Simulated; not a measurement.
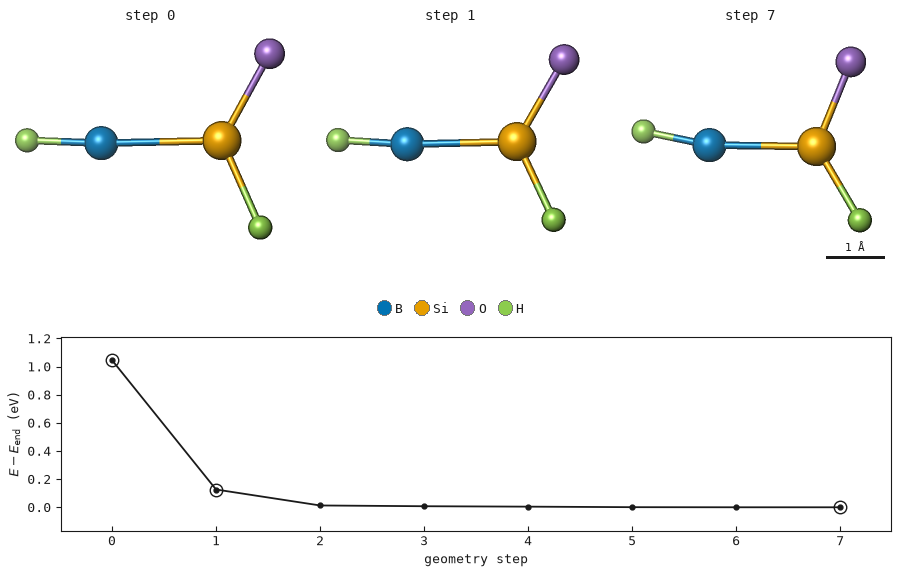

Frames of a relaxation of BSiH₂O (multiplicity 2), marked on the history of the run. Style: ball-and-stick. Shown at a tilt.

Level of theory: UKS PBE-D4/def2-SVP.

The input:
```yaml
crystal:
  periodic: [false, false, false]
  atoms:
    - {symbol: B, position_ang: [-1.056717, -0.790060, -0.162704]}
    - {symbol: Si, position_ang: [0.656174, 0.474022, 0.103727]}
    - {symbol: O, position_ang: [0.527628, 2.153475, -0.200105]}
    - {symbol: H, position_ang: [-2.152156, -1.506997, -0.347702]}
    - {symbol: H, position_ang: [2.025071, -0.330441, 0.606783]}
basis:
  gaussian: {orbitals: def2-SVP}
magnetization: {spin_polarized: true, initial_magnetization: 1}
hamiltonian: {xc: pbe, dispersion: d4}
relax: {f_tol: 0.03, max_steps: 250}
```

Launched with:
```bash
dft run in.yaml --threads 2 --pin off --events-out ev --progress --plain --max-ram 4352MiB
```

Question: Describe the path.

Answer: Over 7 geometry steps the energy falls by 1.046 eV. Largest force component: 4.6 eV/Å at the start, 0.019 eV/Å at the end. The largest move after the best rigid fit is that of O3, 0.36 Å. By element the largest moves are O 0.36 Å, H 0.33 Å, B 0.15 Å, Si 0.14 Å. Among the contacts that change: B1–Si2 2.145 → 1.906 Å, Si2–H5 1.666 → 1.504 Å, Si2–O3 1.712 → 1.575 Å, B1–H4 1.322 → 1.202 Å. Bond angles that change, for instance: B1–Si2–O3 119.7° → 110.9°, B1–Si2–H5 114.1° → 122.7°, Si2–B1–H4 176.7° → 169.4°. Cost: 12 s on 2 threads of Arm Neoverse V1, with other jobs on the host. From step 0 to 1: H4 moves most (0.20 Å), energy −0.920 eV. From step 1 to 7: O3 moves most (0.24 Å), energy −0.126 eV.

```tsv
step	E − E(0), eV	largest force component, eV/Å
0	0.0000	4.6451
1	-0.9197	2.4803
2	-1.0331	0.2866
3	-1.0385	0.0738
4	-1.0415	0.0696
5	-1.0452	0.1594
6	-1.0460	0.0392
7	-1.0460	0.0190
```
